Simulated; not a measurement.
A free Db atom; electrons: [Rn] 5f14 6d3 7s2 (high spin). It is put inside a hard spherical wall of varying radius. Method: scalar-relativistic Kohn-Sham, LDA (Slater exchange, VWN5 correlation), spin-polarised, spherical densities, finite nucleus; computed with the in-house radial solver. Wanted, and plotted below: the pressure on the wall (left axis) and the energy above the free species (right axis).

The pressure grows from 0.00088 GPa at 12 bohr through 4.5 GPa at 6 bohr to 270000 GPa at 1.5 bohr, and the energy above the free species from 0.00127 eV through 1.55 eV to 2381 eV. The pressure is −dE/dV with V = 4πR³/3.

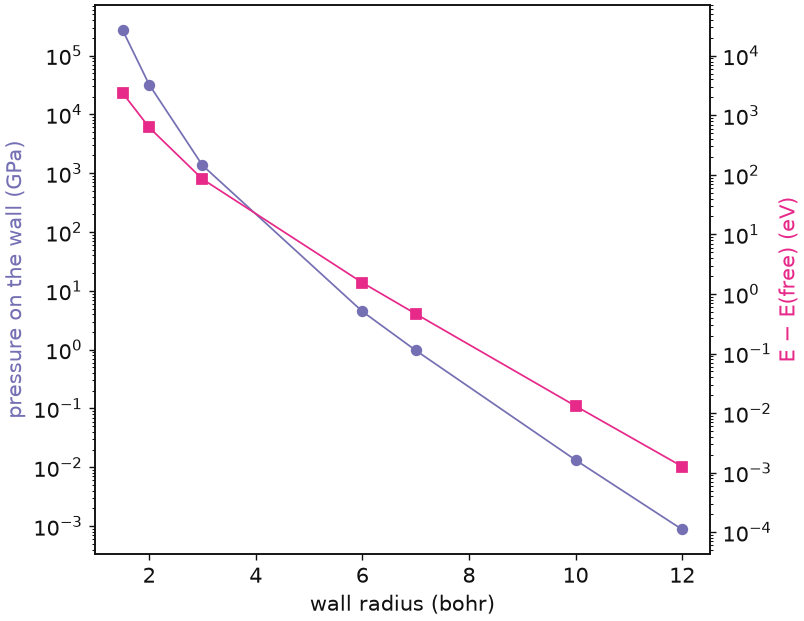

Timing: 9 timed runs behind this took 0.31 to 0.38 s of wall time each (median 0.35 s), on one thread (processor not recorded).
